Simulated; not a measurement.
# Si: one candidate structure, part 3 of 3

Aim: relax Si from this start, O type (C2/m, No. 12), and see where it ends.

DFT PBE, scalar-relativistic, plane waves, PAW. The steps go on from the part before.

### Step 5. Full relaxation (candidate A)

The input, input.yaml:

```yaml
crystal:
  lattice:
    - [2.6608094315, 0.0, 0.0]
    - [-1.3304047157, 2.3043285623, 0.0]
    - [0.0, 0.0, 2.4459730097]
  atoms:
    - { symbol: Si, position: [0.0, 0.0, 0.5] }
basis:
  ecutwfc: 420
kpoints:
  mp_grid: { grid: [24, 24, 22] }
hamiltonian:
  xc: pbe
scf:
  occupations: { method: gaussian, width: 0.1 }
output:
  forces: true
  stress: true
  eigenvalues: true
relax:
  adjacent_minimum: "off"
  f_tol: 0.01
  max_steps: 80
  cell: { stress_tol: 0.05 }
```

Standard output:

```text
Warning: RAYON_NUM_THREADS=1 ignored (pool sized by the plan → 1); use --threads N
Engine: dft, x86_64-unknown-linux-gnu
Pseudopotentials: kind: paw
Pseudopotential: Si, paw, valence charge 4, recommended cutoff 420 eV (normal), Si.paw
Functional definition: PBE
  parameter kappa = 0.804
  parameter beta = 0.06672455060314922
  exchange = pbe_x(kappa = kappa, mu = beta*pi^2/3)
  correlation = pbe_c(beta = beta)
Crystal: 1 atoms, lattice volume = 14.997 Å³
Basis set: ecut = 420 eV, 279 PW (Γ), exchange–correlation on 36×36×36 points (8 copies of the dense FFT grid, shifted against one another)
Bands: 6, of which v1, the nominal top of the filled ones, is band 2 counted from 1 (1 counted from 0)
Symmetry: 24 space group operations
Space group: P6/mmm (ITA 191), of the structure as read, at distance tolerance 2.5e-5 Å
k-points: 732 of 12672
Non-local potential: Si, projectors of the file, l = 0: 2, l = 1: 2, l = 2: 2
PAW form: soft (Blöchl's): semilocal exchange-correlation on the pseudo side does not see the compensation charge
PAW one-centre angular grid: Si, 110 points (default); XC on 64 Gauss nodes
Initial density: superposition of atomic densities (neutral atoms: chi_scale 0, normalization atom), corrected by the library's trained network
Initial wavefunctions: pseudopotential atomic-orbital guess
Functional: x = pbe(κ = 0.804, μ = 0.2195149727645171), c = pbe(β = 0.06672455060314922)
SCF iter   1: F=—  HF=-635.501591 eV  |F-HF|=—  |Δ(HF+E_count)|=         —  Δρ=1.10e-3  dr2=1.25e-4  ethr=1.77e-3  ⟨swp⟩=5.0  Hψ=41026  notcnv=0
preconditioner: auto → none  [metal: Δε(μ)=0.013 eV  Ē_g=13.731 eV  σ=0.100 eV  W_gap=0.08  n_scr=0 (ndim 8)  ℏωp=19.2 eV  f_vac=0.000  D(μ)=0.45/eV (n_scr^D=0)]
SCF iter   2: F=—  HF=-635.501628 eV  |F-HF|=—  |Δ(HF+E_count)|=   3.65e-5  Δρ=4.30e-4  dr2=1.03e-5  ethr=3.13e-6  ⟨swp⟩=1.7  Hψ=10876  notcnv=0
SCF iter   3: F=—  HF=-635.501635 eV  |F-HF|=—  |Δ(HF+E_count)|=   6.81e-6  Δρ=1.14e-4  dr2=5.92e-7  ethr=2.56e-7  ⟨swp⟩=2.0  Hψ=5759  notcnv=0
iter 4 did not close the SCF: its close was put off for the readings that it lacked (scf_convergence_deferred on its scf_iter line)
SCF iter   4: F=-635.501636 eV  HF=-635.501636 eV  |F-HF|=5.97e-10  |Δ(HF+E_count)|=   1.32e-6  Δρ=5.56e-6  dr2=3.21e-9  ethr=1.48e-8  ⟨swp⟩=2.2  Hψ=5771  notcnv=0
iter 5 did not close the SCF: its close was put off for the readings that it lacked (scf_convergence_deferred on its scf_iter line)
SCF iter   5: F=-635.501636 eV  HF=-635.501636 eV  |F-HF|=1.67e-10  |Δ(HF+E_count)|=  2.69e-11  Δρ=1.69e-6  dr2=3.83e-10  ethr=8.02e-11  ⟨swp⟩=2.0  Hψ=5746  notcnv=0
SCF iter   6: F=-635.501636 eV  HF=-635.501636 eV  |F-HF|=9.09e-13  |Δ(HF+E_count)|=  1.27e-10  Δρ=1.19e-7  dr2=2.21e-12  ethr=9.57e-12  ⟨swp⟩=1.3  Hψ=13462  notcnv=0
SCF 1 converged in 6 iterations: F = -635.501636 eV  dr2 = 2.21e-12
relax step   1: F+E_penalty+E_count = -635.50163592 eV  Δ(F+E_penalty+E_count) = +0.000e0 eV  max|allowed force component| = 0.000e0 eV/Å  Δτ_max = 0.0000 Å  P = +0.954 GPa  Ω = 14.997 Å³  (6 SCF iters, dr2 threshold 1.00e-7 eV, accepted)
Crystal: 1 atoms, lattice volume = 15.064 Å³
Initial density: handed on by an earlier stage of this run
Initial wavefunctions: those handed on with the density
iter 1 solved again at ethr=3.55e-6 eV; its pass at ethr=3.10e-3 eV (dr2=1.42e-4 eV) is discarded
SCF iter   1: F=—  HF=-635.503764 eV  |F-HF|=—  |Δ(HF+E_count)|=         —  Δρ=9.44e-4  dr2=1.46e-4  ethr=3.55e-6  ⟨swp⟩=1.3  Hψ=42493  notcnv=0
preconditioner: auto → none  [metal: Δε(μ)=0.025 eV  Ē_g=13.685 eV  σ=0.100 eV  W_gap=0.14  n_scr=0 (ndim 8)  ℏωp=19.1 eV  f_vac=0.000  D(μ)=0.45/eV (n_scr^D=0)]
SCF iter   2: F=—  HF=-635.503711 eV  |F-HF|=—  |Δ(HF+E_count)|=   5.24e-5  Δρ=3.22e-4  dr2=1.53e-5  ethr=3.55e-6  ⟨swp⟩=1.0  Hψ=4393  notcnv=0
SCF iter   3: F=—  HF=-635.503695 eV  |F-HF|=—  |Δ(HF+E_count)|=   1.60e-5  Δρ=2.69e-5  dr2=6.62e-8  ethr=2.50e-9  ⟨swp⟩=4.1  Hψ=26373  notcnv=0
SCF iter   4: F=-635.503695 eV  HF=-635.503695 eV  |F-HF|=1.10e-9  |Δ(HF+E_count)|=   6.92e-9  Δρ=4.00e-6  dr2=2.33e-9  ethr=1.65e-9  ⟨swp⟩=2.1  Hψ=13906  notcnv=0
SCF 2 converged in 4 iterations: F = -635.503695 eV  dr2 = 2.33e-9
relax step   2: F+E_penalty+E_count = -635.50369506 eV  Δ(F+E_penalty+E_count) = -2.059e-3 eV  max|allowed force component| = 0.000e0 eV/Å  Δτ_max = 0.0000 Å  P = +0.382 GPa  Ω = 15.064 Å³  energy of the carried Pulay correction = -6.635e-6 eV  (4 SCF iters, dr2 threshold 1.00e-7 eV, accepted)
Crystal: 1 atoms, lattice volume = 15.057 Å³
Basis set: ecut = 420 eV, 315 PW (Γ), exchange–correlation on 36×36×36 points (8 copies of the dense FFT grid, shifted against one another)
iter 1 solved again at ethr=1.17e-5 eV; its pass at ethr=3.10e-3 eV (dr2=4.69e-4 eV) is discarded
SCF iter   1: F=—  HF=-635.505055 eV  |F-HF|=—  |Δ(HF+E_count)|=         —  Δρ=1.66e-3  dr2=4.81e-4  ethr=1.17e-5  ⟨swp⟩=1.3  Hψ=44180  notcnv=0
preconditioner: auto → none  [metal: Δε(μ)=0.032 eV  Ē_g=13.689 eV  σ=0.100 eV  W_gap=0.18  n_scr=0 (ndim 8)  ℏωp=19.1 eV  f_vac=0.000  D(μ)=0.38/eV (n_scr^D=0)]
SCF iter   2: F=—  HF=-635.504878 eV  |F-HF|=—  |Δ(HF+E_count)|=   1.77e-4  Δρ=5.42e-4  dr2=4.78e-5  ethr=1.17e-5  ⟨swp⟩=1.0  Hψ=4392  notcnv=0
SCF iter   3: F=—  HF=-635.504847 eV  |F-HF|=—  |Δ(HF+E_count)|=   3.05e-5  Δρ=3.52e-5  dr2=9.71e-8  ethr=2.50e-9  ⟨swp⟩=4.2  Hψ=27169  notcnv=0
SCF iter   4: F=-635.504847 eV  HF=-635.504847 eV  |F-HF|=3.77e-9  |Δ(HF+E_count)|=   2.34e-8  Δρ=7.67e-6  dr2=8.38e-9  ethr=2.43e-9  ⟨swp⟩=2.0  Hψ=13957  notcnv=0
SCF 3 converged in 4 iterations: F = -635.504847 eV  dr2 = 8.38e-9
relax step   3: F+E_penalty+E_count = -635.50484730 eV  Δ(F+E_penalty+E_count) = -1.152e-3 eV  max|allowed force component| = 0.000e0 eV/Å  Δτ_max = 0.0000 Å  P = +0.303 GPa  Ω = 15.057 Å³  energy of the carried Pulay correction = +3.118e-6 eV  (4 SCF iters, dr2 threshold 1.00e-7 eV, accepted)
Crystal: 1 atoms, lattice volume = 15.116 Å³
iter 1 solved again at ethr=3.94e-7 eV; its pass at ethr=3.10e-3 eV (dr2=1.57e-5 eV) is discarded
SCF iter   1: F=—  HF=-635.504948 eV  |F-HF|=—  |Δ(HF+E_count)|=         —  Δρ=2.95e-4  dr2=1.62e-5  ethr=3.94e-7  ⟨swp⟩=1.7  Hψ=42220  notcnv=0
preconditioner: auto → none  [metal: Δε(μ)=0.013 eV  Ē_g=13.658 eV  σ=0.100 eV  W_gap=0.07  n_scr=0 (ndim 8)  ℏωp=19.1 eV  f_vac=0.000  D(μ)=0.38/eV (n_scr^D=0)]
SCF iter   2: F=—  HF=-635.504930 eV  |F-HF|=—  |Δ(HF+E_count)|=   1.84e-5  Δρ=9.71e-5  dr2=1.63e-6  ethr=3.94e-7  ⟨swp⟩=1.0  Hψ=4401  notcnv=0
SCF iter   3: F=-635.504929 eV  HF=-635.504929 eV  |F-HF|=1.01e-9  |Δ(HF+E_count)|=   6.46e-7  Δρ=1.19e-5  dr2=1.23e-8  ethr=2.50e-9  ⟨swp⟩=2.8  Hψ=15143  notcnv=0
SCF 4 converged in 3 iterations: F = -635.504929 eV  dr2 = 1.23e-8
relax step   4: F+E_penalty+E_count = -635.50492895 eV  Δ(F+E_penalty+E_count) = -8.165e-5 eV  max|allowed force component| = 0.000e0 eV/Å  Δτ_max = 0.0000 Å  P = -0.089 GPa  Ω = 15.116 Å³  energy of the carried Pulay correction = -8.225e-6 eV  (3 SCF iters, dr2 threshold 1.00e-7 eV, accepted)
Crystal: 1 atoms, lattice volume = 15.103 Å³
iter 1 solved again at ethr=6.36e-9 eV; its pass at ethr=3.10e-3 eV (dr2=2.55e-7 eV) is discarded
SCF iter   1: F=—  HF=-635.504948 eV  |F-HF|=—  |Δ(HF+E_count)|=         —  Δρ=3.68e-5  dr2=2.60e-7  ethr=6.36e-9  ⟨swp⟩=1.9  Hψ=42541  notcnv=0
preconditioner: auto → none  [metal: Δε(μ)=0.011 eV  Ē_g=13.664 eV  σ=0.100 eV  W_gap=0.06  n_scr=0 (ndim 8)  ℏωp=19.1 eV  f_vac=0.000  D(μ)=0.38/eV (n_scr^D=0)]
SCF iter   2: F=-635.504936 eV  HF=-635.504936 eV  |F-HF|=1.98e-8  |Δ(HF+E_count)|=   1.24e-5  Δρ=1.32e-5  dr2=3.26e-8  ethr=8.33e-10  ⟨swp⟩=2.5  Hψ=14231  notcnv=0
SCF 5 converged in 2 iterations: F = -635.504936 eV  dr2 = 3.26e-8
relax step   5: F+E_penalty+E_count = -635.50493581 eV  Δ(F+E_penalty+E_count) = -6.859e-6 eV  max|allowed force component| = 0.000e0 eV/Å  Δτ_max = 0.0000 Å  P = -0.005 GPa  Ω = 15.103 Å³  energy of the carried Pulay correction = -5.959e-6 eV  (2 SCF iters, dr2 threshold 3.33e-8 eV, accepted)
Initial wavefunctions: pseudopotential atomic-orbital guess (no wavefunctions were taken with the density)
iter 1 solved again at ethr=9.37e-8 eV; its pass at ethr=3.10e-3 eV (dr2=3.75e-6 eV) is discarded
SCF iter   1: F=—  HF=-635.504959 eV  |F-HF|=—  |Δ(HF+E_count)|=         —  Δρ=1.77e-5  dr2=2.69e-8  ethr=9.37e-8  ⟨swp⟩=3.0  Hψ=54148  notcnv=0
SCF iter   2: F=—  HF=-635.504947 eV  |F-HF|=—  |Δ(HF+E_count)|=   1.22e-5  Δρ=9.00e-6  dr2=5.70e-9  ethr=6.73e-10  ⟨swp⟩=2.0  Hψ=5873  notcnv=0
SCF iter   3: F=—  HF=-635.504947 eV  |F-HF|=—  |Δ(HF+E_count)|=   8.70e-9  Δρ=1.39e-6  dr2=2.98e-10  ethr=1.43e-10  ⟨swp⟩=2.0  Hψ=5769  notcnv=0
SCF iter   4: F=—  HF=-635.504947 eV  |F-HF|=—  |Δ(HF+E_count)|=  1.00e-10  Δρ=4.74e-7  dr2=1.71e-11  ethr=7.45e-12  ⟨swp⟩=1.1  Hψ=4453  notcnv=0
SCF iter   5: F=-635.504947 eV  HF=-635.504947 eV  |F-HF|=2.27e-13  |Δ(HF+E_count)|=  2.00e-11  Δρ=4.33e-8  dr2=1.68e-13  ethr=1.00e-12  ⟨swp⟩=4.9  Hψ=12300  notcnv=0
SCF 6 converged in 5 iterations: F = -635.504947 eV  dr2 = 1.68e-13
relax step   6: F+E_penalty+E_count = -635.50494659 eV  Δ(F+E_penalty+E_count) = -1.078e-5 eV  max|allowed force component| = 0.000e0 eV/Å  Δτ_max = 0.0000 Å  P = -0.003 GPa  Ω = 15.103 Å³  stress off target by 3.48e-3 GPa  SCF on the basis re-selected at this cell (its energy is not comparable with the rows above)  (5 SCF iters)
basis re-selected at this cell: Δ(F+E_penalty+E_count) = -1.078e-5 eV, ΔP = +0.002 GPa vs the last step (what re-selecting the basis moved, of the pressure what is left beyond the Pulay correction that the steps carried, after the strain that the cell walked since its last selection, with what the two solves' SCF thresholds leave and, on support functions, any second-order correction that the steps lacked; it is no measure of the basis error at this ecutwfc). This SCF's stress stands 3.48e-3 GPa from its target on what of the cell is left free (relax.cell.stress_tol is 5.00e-2 GPa) and its largest allowed force component is 0.00e0 eV/Å (relax.f_tol is 1.00e-2 eV/Å): within both
SCF converged after 5 iterations
Free energy (F): -635.504947 eV
Harris-Foulkes:  -635.504947 eV  (|F-HF|=2.27e-13)
Internal energy: -635.503047 eV  (E = F + TS)
E sigma→0 (E₀):  -635.503997 eV
Entropy (-TS):   -0.001900 eV (-1.900 meV/atom)
Fermi energy:    9.877116 eV
--- Per-component energies (eV) ---
  E_band       = 17.388322
  E_kinetic    = 40.983038
  E_local      = -1.474323  (includes V_loc(G=0)·N_el)
  E_nonlocal   = 25.413555
  E_hartree    = 1.100139
  E_xc         = -55.818968
  E_vxc        = -47.607065  (∫ρ·V_xc dr)
  E_paw        = -512.393093  (= ΣΔE_a)
  E_vpaw       = -2.127166  (= ΣTr[D̂ρ^β])
  E_aug_tail   = 0.000006  (compensation charges beyond the density's cutoff)
  E_ewald      = -133.313401
  E_smearing   = -0.001900  (= −TS)
  E_closure    = 0.000000  (closes the sum)
  Σ components = -635.504947   (vs F -635.504947, Δ=0.00e0)
--- Forces (eV/Å), atoms counted from 1 ---
  atom   1  Si     0.00000000    -0.00000000     0.00000000
  max |Σ_I F_I| component: 5.26e-31 eV/Å
--- Stress (GPa, compression-positive) ---
       -0.003482       0.000000       0.000000
        0.000000      -0.003482       0.000000
        0.000000       0.000000      -0.002651
  P = ⅓ Tr σ = -0.0032 GPa (-0.032 kbar)
--- Band table (eV; the first three rows and the last of 732) ---
  k-point 0: bands = ["-4.0272", "17.3474", "17.7118", "19.8814", "19.8814", "21.9799"]
  k-point 1: bands = ["-3.9797", "15.8598", "19.1785", "19.9187", "19.9187", "22.0182"]
  k-point 2: bands = ["-3.8372", "14.2137", "20.0304", "20.0304", "20.7509", "22.1319"]
  k-point 731: bands = ["8.8094", "9.1158", "9.1158", "10.6281", "13.7264", "13.7264"]
--- Relaxed structure (5 steps of the walk, 5 accepted, 1 SCFs on fresh bases) ---
  F+E_penalty+E_count = -635.50494659 eV   max|allowed force component| = 0.000e0 eV/Å   (the final SCF, on the basis selected at the relaxed cell)
  cell:  # Å, volume = 15.1031 Å³
    - [2.647870305252761, -2.8727182222076474e-11, 0.0]
    - [-1.323935152601502, 2.293122950289711, 0.0]
    - [0.0, 0.0, 2.487375349898345]
  atoms:
    - { symbol: Si, position: [0.0, 0.0, 0.5000000000000001] }
```

Wall time 17 s (1 thread of an x86-64 CPU, shared host); peak memory 0.5 GiB.

The steps of the relaxation:

| step | E - E(step 1) (eV/cell) | largest force component (eV/Å) | pressure (GPa) | volume (Å³) |
| --- | --- | --- | --- | --- |
| 1 | 0.0000 | 0.0000 | 0.95 | 15.00 |
| 2 | -0.0021 | 0.0000 | 0.38 | 15.06 |
| 3 | -0.0032 | 0.0000 | 0.30 | 15.06 |
| 4 | -0.0033 | 0.0000 | -0.09 | 15.12 |
| 5 | -0.0033 | 0.0000 | 0.00 | 15.10 |
| 6 | -0.0033 | 0.0000 | 0.00 | 15.10 |

Step 1 is the start. Step 6 repeats the geometry before it on a plane-wave basis chosen anew for that cell, so its energy need not be comparable with the rows above.

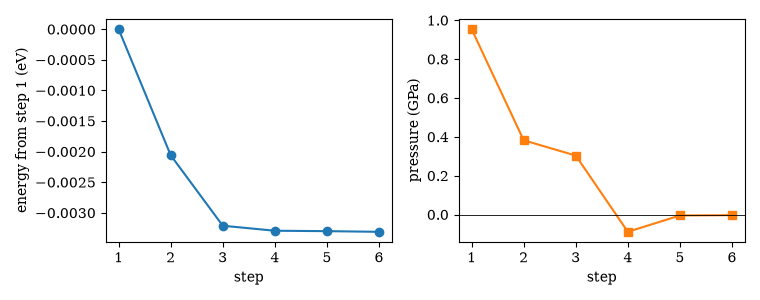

Energy and pressure along the relaxation.

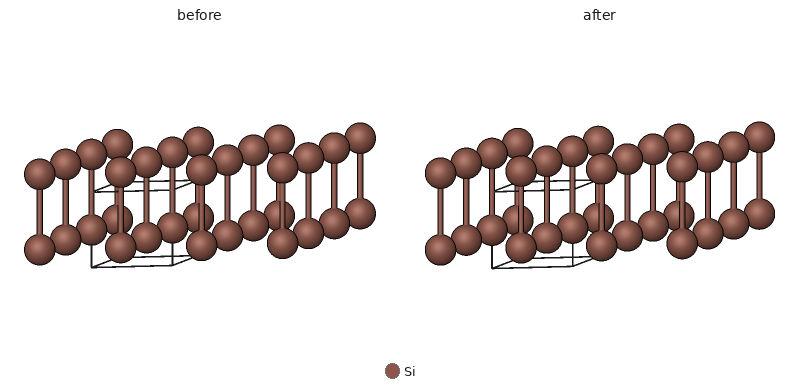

The structure before (left) and after (right) the relaxation, drawn at the same scale.

|  | before | after | change |
| --- | --- | --- | --- |
| a (Å) | 2.661 | 2.648 | -0.5 % |
| b (Å) | 2.661 | 2.648 | -0.5 % |
| c (Å) | 2.446 | 2.487 | +1.7 % |
| volume (Å³/atom) | 15.00 | 15.10 | +0.7 % |
| shortest distance (Å) | 2.446 | 2.487 | +1.7 % |
| space group (0.01 Å) | P6/mmm | P6/mmm | same |

Forces and stress were held to the start's 24 operations: a distortion of lower symmetry was not tested.

### Step 6. What came out

The summary covers parts 1 to 3. Changes of volume or cell count from the first structure of part 1.

Rows marked E are candidates relaxed earlier by the same steps.

```
candidate                                    start  space group at the end  atoms  volume (Å³/atom)  energy above the lowest (meV/atom)  gap on the mesh (eV)
       E2  simple hexagonal type (P6/mmm, No. 191)                  P6/mmm      1             15.10                                 0.0                  0.00
        A                    O type (C2/m, No. 12)                  P6/mmm      1             15.10                                 0.0                  0.00
       E3                   Ba type (Cmmm, No. 65)                  P6/mmm      1             15.10                                 0.0                  0.00
       E4                 P type (P4/mmm, No. 123)                   Pm-3m      1             16.24                                44.0                  0.00
       E1         alpha-boron type (R-3m, No. 166)                    R-3m     12             16.96                               135.9                  0.00
```

What this shows: E2 and A end within 0.1 meV/atom of each other in the same space group, most likely the same structure. Other structures, not tried here, may lie lower. Candidate A ended in another space group than at the start: C2/m to P6/mmm. Where forces pass 15 eV/Å atoms stand far too close, the PAW spheres overlap strongly and those numbers are rough.
